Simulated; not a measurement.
# Geometry relaxation, with input and output: ThCo5 (part 1 of 2)

System: ThCo5 (P6/mmm, 6 atoms in the cell).
Method: DFT PBE, scalar-relativistic, plane waves, PAW, spin-polarised.

Figures and captions count atoms from 1; the log counts them from 0 in places.

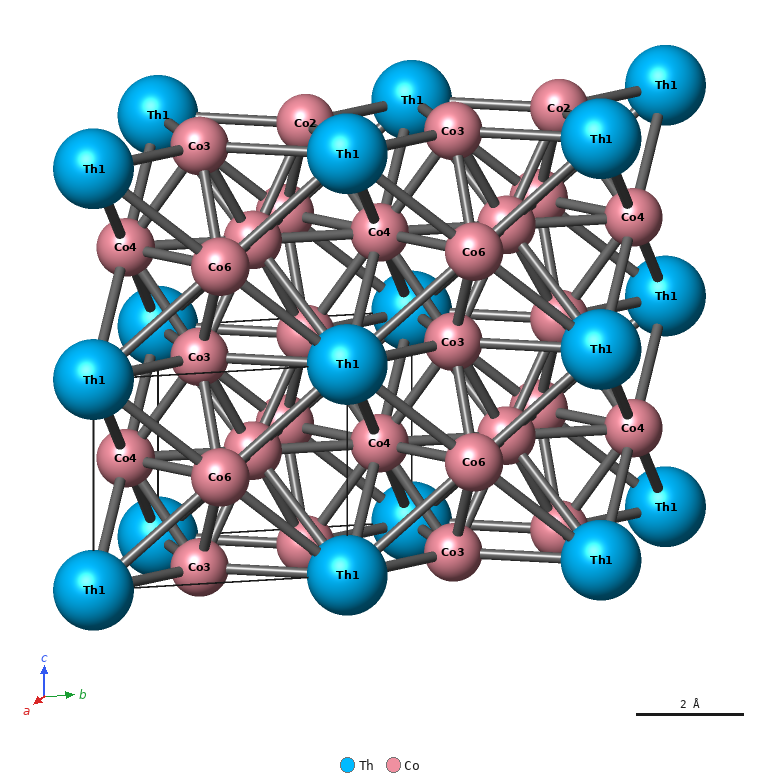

The input geometry (ball-and-stick view of the cell of the calculation, repeated 1 × 2 × 2, seen slightly off an axis; atoms are numbered from 1 in the order of the input).

Summary:

- outcome: converged
- space group (tolerance 0.01 Å): P6/mmm (191)
- electrons treated: 97
- free energy: −38865.2477 eV
- Fermi energy: 17.703 eV
- gap on the k-point mesh: none (metallic)
- net moment of the cell: 6.12 μB
- integrated absolute moment: 7.75 μB
- pressure: −0.36 GPa
- final volume: 85.18 Å³
- largest force (length of the vector) at the end: under 0.001 eV/Å
- final cell: a = 4.950 Å, b = 4.950 Å, c = 4.014 Å, α = 90.00°, β = 90.00°, γ = 120.00°
- hardware: 8 threads of Arm Neoverse V1, 24 GiB of memory available, shared host
- wall time: 14 s (CPU time 1.7 min)
- peak memory: 0.74 GiB

Notes:

Spin–orbit coupling is left out, which matters for Th.

Input:
```yaml
crystal:
  lattice:
    - [4.9378388022, 0.0, 0.0]
    - [-2.4689194011, 4.2762938425, 0.0]
    - [0.0, 0.0, 4.0337646798]
  atoms:
    - { symbol: Th, position: [0.0, 0.0, 0.0] }
    - { symbol: Co, position: [0.3333333333, 0.6666666667, 0.0], spin: 1.45 }
    - { symbol: Co, position: [0.6666666667, 0.3333333333, 0.0], spin: 1.45 }
    - { symbol: Co, position: [0.5, 0.0, 0.5], spin: 1.64 }
    - { symbol: Co, position: [0.5, 0.5, 0.5], spin: 1.64 }
    - { symbol: Co, position: [0.0, 0.5, 0.5], spin: 1.64 }
basis:
  ecutwfc: 420
  ecutrho_ratio: 4
kpoints:
  mp_grid: { grid: [6, 6, 6] }
hamiltonian:
  xc: pbe
scf:
  occupations: { method: gaussian, width: 0.05 }
  lower_state_search: "off"
output:
  forces: true
  stress: true
  eigenvalues: true
  populations: true
magnetization:
  spin_polarized: true
relax:
  f_tol: 0.01
  max_steps: 40
  cell: { stress_tol: 0.1, fix: [volume] }
checkpoint:
  read: start.run
  write: ck
  compress: false
  write_wavefunctions: false
  write_every: 100000
```

Launched with:
```bash
dft run input.yaml --threads 8 --pin off --max-ram 12288MiB --backend cpu --events-out ev --progress --plain --runs-dir out
```

What the program printed:
```
Warning: checkpoint.read: spin seed differs: saved 55989cf8d96d…, current 5657e676675a…; the loaded state replaces the seed-built initial guess (but the starting_ns of a DFT+U solve that opens without the state's occupation matrices), so the run may converge into the producing seed's basin, or, where the symmetry group that follows from this deck's starting moments and starting_ns does not hold the saved magnetisation, lose that magnetisation at its first build. Where atoms have moved since the state was saved, this difference can also decide whether moments are moved with them. A self-consistent run of this deck without the state starts from its starting moments and, under a DFT+U term, its starting_ns
Th: projections on atomic orbitals take those of the free atom [Xe 4f14 5d10] 5f0 6s2 6p6 6d2 7s2, of charge +0.00 (hamiltonian.pseudopotentials.projection_atoms); the dataset's partial waves leave at most 9.8e-5 of an orbital's norm unspanned inside its sphere
Engine: dft, aarch64-unknown-linux-gnu
Pseudopotentials: kind: paw
Pseudopotential: Th, paw, valence charge 12, recommended cutoff 420 eV (normal), Th.paw
Pseudopotential: Co, paw, valence charge 17, recommended cutoff 420 eV (normal), Co.paw
Functional definition: PBE
  parameter kappa = 0.804
  parameter beta = 0.06672455060314922
  exchange = pbe_x(kappa = kappa, mu = beta*pi^2/3)
  correlation = pbe_c(beta = beta)
Crystal: 6 atoms, lattice volume = 85.176 Å³
Basis set: ecut = 420 eV, 1675 PW (Γ), exchange–correlation on 72×72×54 points (8 copies of the dense FFT grid, shifted against one another)
Bands: 63, of which v1, the nominal top of the filled ones, is band 49 counted from 1 (48 counted from 0)
Symmetry: 24 space group operations
Space group: P6/mmm (ITA 191), of the structure as read, at distance tolerance 4.4e-5 Å
Magnetic group: BNS 191.233 (UNI 1463), of the structure as read, at distance tolerance 4.4e-5 Å
k-points: 28 of 216
Non-local potential: Th, projectors of the file, l = 0: 3, l = 1: 2, l = 2: 2, l = 3: 3
Non-local potential: Co, projectors of the file, l = 0: 3, l = 1: 2, l = 2: 3, l = 3: 1
PAW form: soft (Blöchl's): semilocal exchange-correlation on the pseudo side does not see the compensation charge
PAW one-centre angular grid: Th, 590 points (default); XC on 64 Gauss nodes
PAW one-centre angular grid: Co, 590 points (default); XC on 64 Gauss nodes
Initial density: read from a saved state, or passed on in memory by an earlier SCF of this step, an earlier step, the calling program or the single point that the run made first
Stability of the state it starts from, as read at its close in the collinear treatment: not read negative (Ritz values of 1 − χ₀K, real part plus size of imaginary part, from 0.29 to 0.82, by its mixing steps under the symmetry group of the SCF that read it); its run was given moments
Starting moments: Σ|m| = 7.82 μB on 5 of 6 sites; this step starts from the density that it was given
Initial wavefunctions: pseudopotential atomic-orbital guess
Functional: x = pbe(κ = 0.804, μ = 0.2195149727645171), c = pbe(β = 0.06672455060314922)
iter 1 solved again at ethr=1.54e-6 eV; its pass at ethr=3.10e-3 eV (dr2=1.49e-3 eV) is discarded
SCF iter   1: F=—  HF=-38865.244879 eV  |F-HF|=—  |Δ(HF+E_count)|=         —  Δρ=3.15e-3 (↑2.18e-3 ↓3.15e-3)  dr2=1.06e-3  dr2_m=5.15e-3  M=6.198 μB ∫|m|=7.841 μB  β_m=0.30  ethr=1.54e-6  ⟨swp⟩=3.0  Hψ=19187  notcnv=0
preconditioner: auto → Kerker (q_TF=auto, 2.788 Å⁻¹)  [metal: Δε(μ)=0.007 eV  Ē_g=6.113 eV  σ=0.050 eV  W_gap=0.08  n_scr=26 (ndim 8)  ℏωp=29.8 eV  f_vac=0.000  D(μ)=9.95/eV (n_scr^D=136)]
spin=Collinear: Kerker preconditioning applied to the charge; magnetization (m = ρ↑ − ρ↓) channel mixes plain (no charge-response kernel on spin).
SCF iter   2: F=—  HF=-38865.245263 eV  |F-HF|=—  |Δ(HF+E_count)|=   3.84e-4  Δρ=2.32e-3 (↑2.07e-3 ↓2.32e-3)  dr2=8.78e-4  dr2_m=3.42e-3  M=6.188 μB ∫|m|=7.830 μB  β_m=0.65  ethr=1.09e-6  ⟨swp⟩=1.7  Hψ=4038  notcnv=0
SCF iter   3: F=—  HF=-38865.247417 eV  |F-HF|=—  |Δ(HF+E_count)|=   2.15e-3  Δρ=6.89e-3 (↑1.89e-3 ↓6.89e-3)  dr2=5.01e-2  dr2_m=6.69e-3  M=6.161 μB ∫|m|=7.795 μB  β_m=0.32  ethr=9.05e-7  ⟨swp⟩=2.0  Hψ=5893  notcnv=0  recentre
SCF iter   4: F=—  HF=-38865.246174 eV  |F-HF|=—  |Δ(HF+E_count)|=   1.24e-3  Δρ=2.40e-3 (↑6.68e-4 ↓2.40e-3)  dr2=2.85e-3  dr2_m=1.49e-3  M=6.149 μB ∫|m|=7.785 μB  β_m=0.38  ethr=9.05e-7  ⟨swp⟩=2.0  Hψ=6322  notcnv=0
SCF iter   5: F=—  HF=-38865.246244 eV  |F-HF|=—  |Δ(HF+E_count)|=   7.00e-5  Δρ=5.78e-4 (↑2.22e-4 ↓5.78e-4)  dr2=2.11e-4  dr2_m=6.06e-5  M=6.127 μB ∫|m|=7.753 μB  β_m=0.52  ethr=9.05e-7  ⟨swp⟩=2.0  Hψ=5092  notcnv=0
SCF iter   6: F=—  HF=-38865.246258 eV  |F-HF|=—  |Δ(HF+E_count)|=   1.38e-5  Δρ=2.42e-4 (↑1.38e-4 ↓2.42e-4)  dr2=5.05e-5  dr2_m=1.55e-5  M=6.128 μB ∫|m|=7.750 μB  β_m=0.76  ethr=2.17e-7  ⟨swp⟩=1.0  Hψ=3528  notcnv=0
SCF iter   7: F=—  HF=-38865.246258 eV  |F-HF|=—  |Δ(HF+E_count)|=   6.92e-7  Δρ=6.98e-5 (↑3.15e-5 ↓6.98e-5)  dr2=4.81e-6  dr2_m=7.25e-7  M=6.126 μB ∫|m|=7.746 μB  β_m=0.85  ethr=5.21e-8  ⟨swp⟩=2.1  Hψ=4128  notcnv=0
SCF iter   8: F=—  HF=-38865.246259 eV  |F-HF|=—  |Δ(HF+E_count)|=   3.78e-7  Δρ=4.39e-5 (↑8.19e-6 ↓4.39e-5)  dr2=1.81e-6  dr2_m=2.75e-7  M=6.126 μB ∫|m|=7.745 μB  β_m=0.93  ethr=4.96e-9  ⟨swp⟩=1.8  Hψ=4262  notcnv=0
SCF iter   9: F=—  HF=-38865.246259 eV  |F-HF|=—  |Δ(HF+E_count)|=   6.00e-8  Δρ=2.43e-5 (↑1.04e-5 ↓2.43e-5)  dr2=7.11e-7  dr2_m=5.51e-8  M=6.126 μB ∫|m|=7.745 μB  β_m=0.91  ethr=1.86e-9  ⟨swp⟩=1.0  Hψ=3528  notcnv=0
SCF iter  10: F=-38865.246259 eV  HF=-38865.246259 eV  |F-HF|=8.39e-9  |Δ(HF+E_count)|=   4.85e-8  Δρ=3.88e-6 (↑1.31e-6 ↓3.88e-6)  dr2=1.17e-8  dr2_m=3.28e-9  M=6.126 μB ∫|m|=7.745 μB  ethr=1.03e-10  ⟨swp⟩=2.9  Hψ=10756  notcnv=0
SCF 1 converged in 10 iterations: F = -38865.246259 eV  dr2 = 1.17e-8
  greatest PAW one-centre occupation: 1.001 electrons in one spin orbital (limit 2), on the Co atom at site 2 (counted from 0), in its partial waves of l = 1
relax step   1: F+E_penalty+E_count = -38865.24625884 eV  Δ(F+E_penalty+E_count) = +0.000e0 eV  max|allowed force component| = 7.710e-17 eV/Å  Δτ_max = 0.0000 Å  P = -0.425 GPa  Ω = 85.176 Å³  fix = [volume]  reactions: volume -0.425 GPa  (10 SCF iters, dr2 threshold 1.00e-7 eV, accepted)
Initial density: handed on by an earlier stage of this run
Initial wavefunctions: those handed on with the density
iter 1 solved again at ethr=1.49e-6 eV; its pass at ethr=3.10e-3 eV (dr2=1.45e-3 eV) is discarded
SCF iter   1: F=—  HF=-38865.247283 eV  |F-HF|=—  |Δ(HF+E_count)|=         —  Δρ=1.34e-3 (↑1.16e-4 ↓1.34e-3)  dr2=1.46e-3  dr2_m=3.76e-4  M=6.127 μB ∫|m|=7.746 μB  β_m=0.30  ethr=1.49e-6  ⟨swp⟩=2.1  Hψ=13957  notcnv=0
preconditioner: auto → Kerker (q_TF=auto, 2.788 Å⁻¹)  [metal: Δε(μ)=0.007 eV  Ē_g=6.101 eV  σ=0.050 eV  W_gap=0.08  n_scr=26 (ndim 8)  ℏωp=29.8 eV  f_vac=0.000  D(μ)=9.74/eV (n_scr^D=136)]
spin=Collinear: Kerker preconditioning applied to the charge; magnetization (m = ρ↑ − ρ↓) channel mixes plain (no charge-response kernel on spin).
SCF iter   2: F=—  HF=-38865.247489 eV  |F-HF|=—  |Δ(HF+E_count)|=   2.06e-4  Δρ=2.25e-3 (↑8.91e-4 ↓2.25e-3)  dr2=6.66e-3  dr2_m=3.68e-4  M=6.125 μB ∫|m|=7.747 μB  β_m=0.17  ethr=1.49e-6  ⟨swp⟩=2.0  Hψ=4386  notcnv=0  recentre
SCF iter   3: F=—  HF=-38865.247278 eV  |F-HF|=—  |Δ(HF+E_count)|=   2.11e-4  Δρ=8.25e-4 (↑1.40e-4 ↓8.25e-4)  dr2=4.90e-4  dr2_m=1.68e-4  M=6.126 μB ∫|m|=7.746 μB  β_m=0.07  ethr=1.49e-6  ⟨swp⟩=2.1  Hψ=4197  notcnv=0
SCF iter   4: F=—  HF=-38865.247250 eV  |F-HF|=—  |Δ(HF+E_count)|=   2.79e-5  Δρ=3.09e-4 (↑3.09e-4 ↓1.81e-4)  dr2=6.09e-5  dr2_m=2.49e-5  M=6.126 μB ∫|m|=7.747 μB  β_m=0.09  ethr=5.05e-7  ⟨swp⟩=1.0  Hψ=3530  notcnv=0
SCF iter   5: F=—  HF=-38865.247253 eV  |F-HF|=—  |Δ(HF+E_count)|=   3.13e-6  Δρ=1.50e-4 (↑1.50e-4 ↓1.13e-4)  dr2=1.22e-5  dr2_m=9.55e-6  M=6.125 μB ∫|m|=7.746 μB  β_m=0.25  ethr=6.27e-8  ⟨swp⟩=2.1  Hψ=4506  notcnv=0
SCF iter   6: F=—  HF=-38865.247254 eV  |F-HF|=—  |Δ(HF+E_count)|=   9.27e-7  Δρ=9.16e-5 (↑3.90e-5 ↓9.16e-5)  dr2=9.39e-6  dr2_m=1.16e-6  M=6.125 μB ∫|m|=7.747 μB  β_m=0.39  ethr=1.26e-8  ⟨swp⟩=2.0  Hψ=5020  notcnv=0
SCF iter   7: F=—  HF=-38865.247254 eV  |F-HF|=—  |Δ(HF+E_count)|=   3.21e-7  Δρ=6.38e-5 (↑2.60e-5 ↓6.38e-5)  dr2=4.30e-6  dr2_m=4.62e-7  M=6.125 μB ∫|m|=7.746 μB  β_m=0.56  ethr=9.68e-9  ⟨swp⟩=1.3  Hψ=3576  notcnv=0
SCF iter   8: F=-38865.247254 eV  HF=-38865.247254 eV  |F-HF|=6.82e-8  |Δ(HF+E_count)|=   3.43e-8  Δρ=1.26e-5 (↑6.54e-6 ↓1.26e-5)  dr2=1.25e-7  dr2_m=4.17e-8  M=6.125 μB ∫|m|=7.746 μB  ethr=6.19e-10  ⟨swp⟩=2.3  Hψ=10191  notcnv=0
SCF 2 converged in 8 iterations: F = -38865.247254 eV  dr2 = 1.25e-7
relax step   2: F+E_penalty+E_count = -38865.24725414 eV  Δ(F+E_penalty+E_count) = -9.953e-4 eV  max|allowed force component| = 3.007e-17 eV/Å  Δτ_max = 0.0000 Å  P = -0.397 GPa  Ω = 85.176 Å³  energy of the carried Pulay correction = -4.412e-6 eV  fix = [volume]  reactions: volume -0.397 GPa  (8 SCF iters, dr2 threshold 6.00e-7 eV, accepted)
iter 1 solved again at ethr=2.28e-6 eV; its pass at ethr=3.10e-3 eV (dr2=2.22e-3 eV) is discarded
SCF iter   1: F=—  HF=-38865.247727 eV  |F-HF|=—  |Δ(HF+E_count)|=         —  Δρ=1.66e-3 (↑1.39e-4 ↓1.66e-3)  dr2=2.24e-3  dr2_m=5.72e-4  M=6.125 μB ∫|m|=7.748 μB  β_m=0.30  ethr=2.28e-6  ⟨swp⟩=2.1  Hψ=13994  notcnv=0
preconditioner: auto → Kerker (q_TF=auto, 2.788 Å⁻¹)  [metal: Δε(μ)=0.004 eV  Ē_g=6.098 eV  σ=0.050 eV  W_gap=0.05  n_scr=26 (ndim 8)  ℏωp=29.8 eV  f_vac=0.000  D(μ)=9.69/eV (n_scr^D=136)]
spin=Collinear: Kerker preconditioning applied to the charge; magnetization (m = ρ↑ − ρ↓) channel mixes plain (no charge-response kernel on spin).
SCF iter   2: F=—  HF=-38865.248032 eV  |F-HF|=—  |Δ(HF+E_count)|=   3.05e-4  Δρ=2.79e-3 (↑1.10e-3 ↓2.79e-3)  dr2=1.02e-2  dr2_m=5.69e-4  M=6.123 μB ∫|m|=7.749 μB  β_m=0.17  ethr=2.28e-6  ⟨swp⟩=2.0  Hψ=4379  notcnv=0  recentre
SCF iter   3: F=—  HF=-38865.247700 eV  |F-HF|=—  |Δ(HF+E_count)|=   3.32e-4  Δρ=9.99e-4 (↑1.75e-4 ↓9.99e-4)  dr2=7.18e-4  dr2_m=2.49e-4  M=6.124 μB ∫|m|=7.748 μB  β_m=0.06  ethr=2.28e-6  ⟨swp⟩=2.1  Hψ=4295  notcnv=0
SCF iter   4: F=—  HF=-38865.247691 eV  |F-HF|=—  |Δ(HF+E_count)|=   9.30e-6  Δρ=3.80e-4 (↑3.80e-4 ↓2.23e-4)  dr2=8.75e-5  dr2_m=4.01e-5  M=6.124 μB ∫|m|=7.748 μB  β_m=0.09  ethr=7.40e-7  ⟨swp⟩=1.0  Hψ=3530  notcnv=0
SCF iter   5: F=—  HF=-38865.247682 eV  |F-HF|=—  |Δ(HF+E_count)|=   8.79e-6  Δρ=1.93e-4 (↑1.93e-4 ↓1.42e-4)  dr2=2.13e-5  dr2_m=1.53e-5  M=6.123 μB ∫|m|=7.748 μB  β_m=0.26  ethr=9.02e-8  ⟨swp⟩=2.0  Hψ=4420  notcnv=0
SCF iter   6: F=—  HF=-38865.247683 eV  |F-HF|=—  |Δ(HF+E_count)|=   1.43e-6  Δρ=1.08e-4 (↑5.13e-5 ↓1.08e-4)  dr2=1.36e-5  dr2_m=1.54e-6  M=6.122 μB ∫|m|=7.748 μB  β_m=0.38  ethr=2.19e-8  ⟨swp⟩=2.0  Hψ=5048  notcnv=0
SCF iter   7: F=—  HF=-38865.247684 eV  |F-HF|=—  |Δ(HF+E_count)|=   4.12e-7  Δρ=7.67e-5 (↑2.85e-5 ↓7.67e-5)  dr2=5.77e-6  dr2_m=7.54e-7  M=6.122 μB ∫|m|=7.748 μB  β_m=0.55  ethr=1.40e-8  ⟨swp⟩=1.4  Hψ=3707  notcnv=0
SCF iter   8: F=-38865.247684 eV  HF=-38865.247684 eV  |F-HF|=6.43e-8  |Δ(HF+E_count)|=   2.14e-9  Δρ=1.57e-5 (↑8.30e-6 ↓1.57e-5)  dr2=1.72e-7  dr2_m=6.43e-8  M=6.122 μB ∫|m|=7.748 μB  ethr=4.08e-10  ⟨swp⟩=3.0  Hψ=10754  notcnv=0
SCF 3 converged in 8 iterations: F = -38865.247684 eV  dr2 = 1.72e-7
relax step   3: F+E_penalty+E_count = -38865.24768353 eV  Δ(F+E_penalty+E_count) = -4.294e-4 eV  max|allowed force component| = 1.511e-16 eV/Å  Δτ_max = 0.0000 Å  P = -0.362 GPa  Ω = 85.176 Å³  energy of the carried Pulay correction = -9.805e-6 eV  fix = [volume]  reactions: volume -0.362 GPa  (8 SCF iters, dr2 threshold 3.95e-7 eV, accepted)
Initial wavefunctions: pseudopotential atomic-orbital guess (no wavefunctions were taken with the density)
iter 1 solved again at ethr=8.35e-8 eV; its pass at ethr=3.10e-3 eV (dr2=8.10e-5 eV) is discarded
```
